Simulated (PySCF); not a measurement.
# C6H11NOSi2: what the fields show

```json
{"atom": "C", "x (Å)": "5.2792", "y (Å)": "0.6424", "z (Å)": "1.2703"}
{"atom": "C", "x (Å)": "4.1106", "y (Å)": "0.3572", "z (Å)": "1.1910"}
{"atom": "C", "x (Å)": "2.7930", "y (Å)": "0.0414", "z (Å)": "1.0904"}
{"atom": "C", "x (Å)": "1.6135", "y (Å)": "-0.2378", "z (Å)": "1.0111"}
{"atom": "Si", "x (Å)": "-0.1651", "y (Å)": "-0.7113", "z (Å)": "0.7590"}
{"atom": "O", "x (Å)": "-0.9525", "y (Å)": "0.4358", "z (Å)": "-0.0882"}
{"atom": "C", "x (Å)": "-1.1195", "y (Å)": "1.7914", "z (Å)": "0.2097"}
{"atom": "C", "x (Å)": "-2.1219", "y (Å)": "2.4090", "z (Å)": "-0.7532"}
{"atom": "Si", "x (Å)": "-0.3407", "y (Å)": "-2.5592", "z (Å)": "-0.5798"}
{"atom": "N", "x (Å)": "-1.9397", "y (Å)": "-2.6105", "z (Å)": "-1.2220"}
{"atom": "H", "x (Å)": "6.2965", "y (Å)": "0.8858", "z (Å)": "1.3414"}
{"atom": "H", "x (Å)": "-0.6788", "y (Å)": "-0.7371", "z (Å)": "2.1434"}
{"atom": "H", "x (Å)": "-1.4700", "y (Å)": "1.9014", "z (Å)": "1.2433"}
{"atom": "H", "x (Å)": "-0.1494", "y (Å)": "2.2977", "z (Å)": "0.1291"}
{"atom": "H", "x (Å)": "-1.7710", "y (Å)": "2.2989", "z (Å)": "-1.7764"}
{"atom": "H", "x (Å)": "-2.2473", "y (Å)": "3.4653", "z (Å)": "-0.5314"}
{"atom": "H", "x (Å)": "-3.0834", "y (Å)": "1.9095", "z (Å)": "-0.6594"}
{"atom": "H", "x (Å)": "0.7194", "y (Å)": "-2.6312", "z (Å)": "-1.6062"}
{"atom": "H", "x (Å)": "-0.2222", "y (Å)": "-3.7937", "z (Å)": "0.2042"}
{"atom": "H", "x (Å)": "-2.3399", "y (Å)": "-1.7548", "z (Å)": "-1.5723"}
{"atom": "H", "x (Å)": "-2.2196", "y (Å)": "-3.3834", "z (Å)": "-1.8046"}
```

Geometry: GFN2-xTB.

Computed with PBE0/pcSseg-1, SCF density, gas phase, non-relativistic (PySCF 2.14.0).

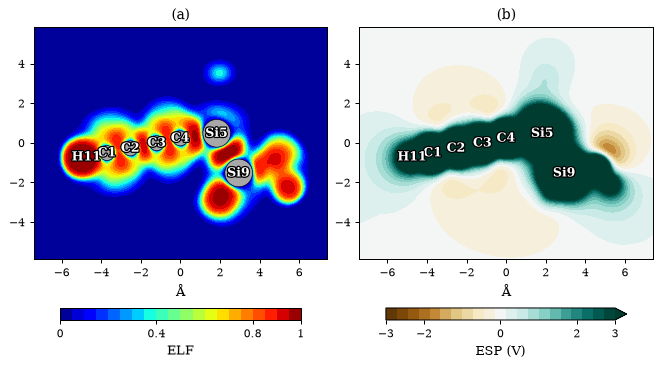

Figure 1. (a) ELF; (b) electrostatic potential on the plane of atoms C4, Si5 and Si9. Grey discs cover the atomic cores in the ELF map.

**What do the fields say about this system?**

- The section cuts through C, Si and H sites.
- C–C (1.21 Å): the ELF peaks at about 0.85 between the atoms (a multiple bond).
- C–Si (1.86 Å): the ELF peaks at about 0.95 between the atoms; a covalent bond.
- Si–Si (2.29 Å): the ELF peaks at about 1 between the atoms, as expected for a shared electron pair.
- The ELF also peaks beside N10, away from the bonds: lone-pair regions.
- In this plane, outside the dense part of the molecule, the potential is most negative (−1.8 V) near N10, which lies off the plane.

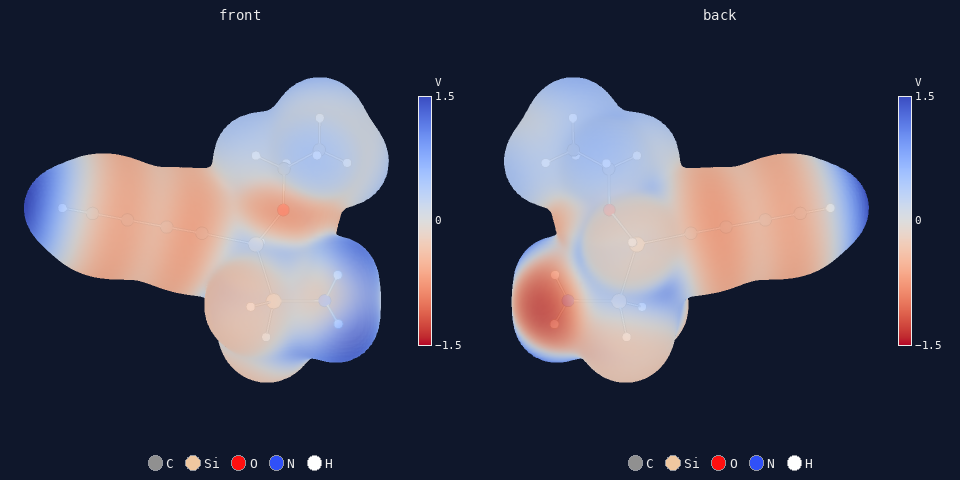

Figure 2. The molecular electrostatic potential painted on the density surface at 0.001 e/bohr³, seen from the front and from behind; red is negative and blue positive.

**Which sites attract a positive test charge, and which a negative one?**

A positive charge is drawn to the negative regions and a negative charge to the positive ones. The most negative region (about −1.1 V, or −25 kcal/mol for a unit charge) lies over N10, the most positive (about +1.4 V, or +32 kcal/mol for a unit charge) over H11. N10 is a likely acceptor of a hydrogen bond.

Timing: the PBE0/pcSseg-1 NMR shielding run behind this (21 atoms in its input) took 2.1 min on one thread of Arm Neoverse N1, with a peak memory of 1.1 GiB. The host was shared, so the time is rough.
